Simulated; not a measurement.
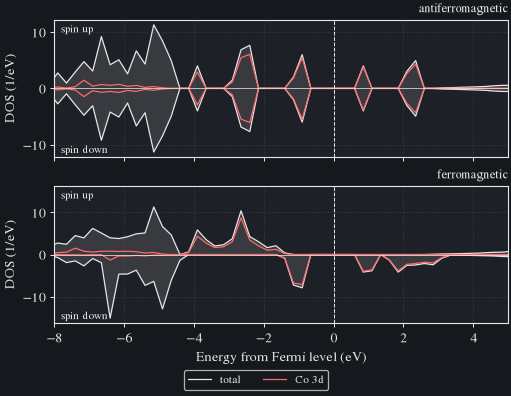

Spin-resolved densities of states of KCoF3, space group Pm-3m, 10 atoms in the cell, in two magnetic states on the same cell (spin down negative; each from its own Fermi level). DFT with r2SCAN, PAW plane waves, spin-polarised, 5×5×5 k mesh, 500 eV cutoff, Fermi-Dirac smearing of 0.077 eV.

**How does the magnetic order change the electronic structure?**

Antiferromagnetic: net moment 0.0 μB, local moments 5.7 μB in all, gap 1.88 eV; ferromagnetic: net moment 6.0 μB, local moments 6.1 μB in all, gap 1.64 eV.

**Which of these states is lowest in energy?**

The antiferromagnetic one; the ferromagnetic state lies 13 meV an atom higher. Other orders weren't compared here.

The structure was built from a prototype or by substitution, so it need not be a known phase.

Timing: of two timed runs behind this (inputs of 10 atoms), the shorter took 1.7 min of wall time and the longer 1.9 min, on 2 threads (processor not recorded). The program was a development build.
